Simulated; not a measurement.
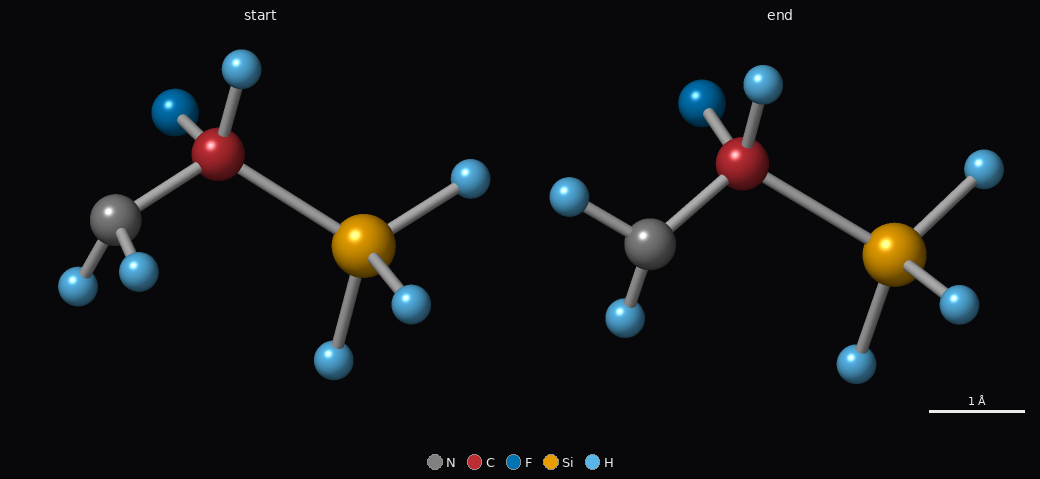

The structure of CH₆FNSi (coarse preliminary run) before (left) and after (right) a relaxation, at one scale.

A ball-and-stick model, seen at a tilt.

The start comes from a force field.

Theory: RKS PBE-D4/def2-SVP.

Input
```yaml
crystal:
  periodic: [false, false, false]
  atoms:
    - {symbol: N, position_ang: [-0.468900, 1.168500, -0.910300]}
    - {symbol: C, position_ang: [0.571300, 0.422800, -0.361900]}
    - {symbol: F, position_ang: [1.175800, -0.149500, -1.430800]}
    - {symbol: Si, position_ang: [0.099900, -0.910000, 0.804800]}
    - {symbol: H, position_ang: [-1.055800, 0.610000, -1.564000]}
    - {symbol: H, position_ang: [-1.140900, 1.554700, -0.188600]}
    - {symbol: H, position_ang: [1.316800, 1.094300, 0.133500]}
    - {symbol: H, position_ang: [-0.893500, -1.835100, 0.142100]}
    - {symbol: H, position_ang: [-0.694900, -0.304400, 2.006600]}
    - {symbol: H, position_ang: [1.173100, -1.702500, 1.371500]}
basis:
  gaussian: {orbitals: def2-SVP}
hamiltonian: {xc: pbe, dispersion: d4}
relax: {f_tol: 0.03, max_steps: 200}
```

**What changed between the two?**

The largest move after the best rigid fit is that of H6, 1.30 Å. Largest moves by element: H 1.30 Å, N 0.34 Å, C 0.17 Å, F 0.17 Å, Si 0.15 Å. Among the contacts that change: C2–Si4 1.833 → 1.921 Å, C2–F3 1.355 → 1.438 Å, Si4–H9 1.563 → 1.504 Å, Si4–H10 1.449 → 1.501 Å. Bond angles that change, for instance: N1–C2–F3 104.4° → 114.0°, C2–Si4–H10 117.1° → 110.0°, H8–Si4–H9 103.9° → 109.5°. The energy falls by 15.7 kcal/mol in 13 geometry steps. Largest force component: 3 eV/Å at the start, 0.019 eV/Å at the end. The run took about 80 core-seconds on a shared host.
